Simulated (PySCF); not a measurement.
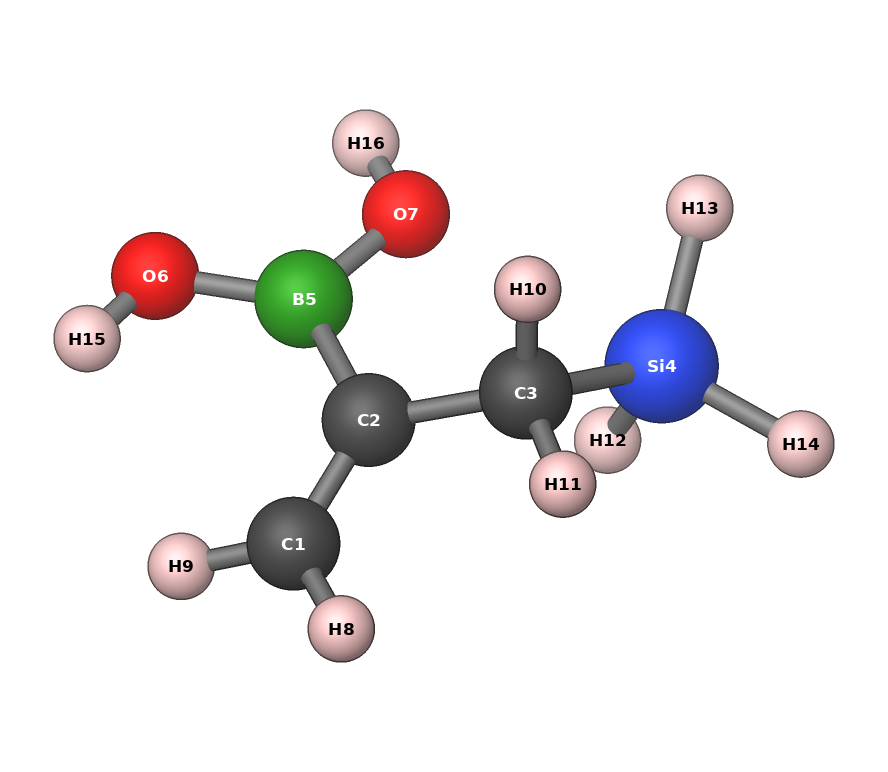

The geometry was computed by an optimisation with GFN2-xTB. No frequency run is at hand to confirm it as a minimum. Method: B3LYP/pcJ-1 indirect spin-spin coupling, non-relativistic, gas phase (PySCF 2.14.0). Isotopes: 11B, 13C, 1H, 17O, 29Si.

Give the spin–spin coupling constants of these pairs, with the number of bonds between them: Si4/H12, Si4/H13, C3/B5, B5/H16, Si4/B5.

| pair | bonds apart | J (Hz) |
| --- | --- | --- |
| Si4, H12 | 1 | −229.8 |
| Si4, H13 | 1 | −232.0 |
| C3, B5 | 2 | 3.4 |
| B5, H16 | 2 | −4.0 |
| Si4, B5 | 3 | −1.4 |

The geometry is semi-empirical. Around B, Si such bond lengths and angles can be off by a tenth of an ångström or more and by several degrees, and values that hang on the shape move with them.

Run time: the B3LYP/pcJ-1 indirect spin-spin coupling run behind this (16 atoms in its input) took 2.3 min on one thread of Arm Neoverse N1, with a peak memory of 1.1 GiB. The host was shared, so the time is rough.
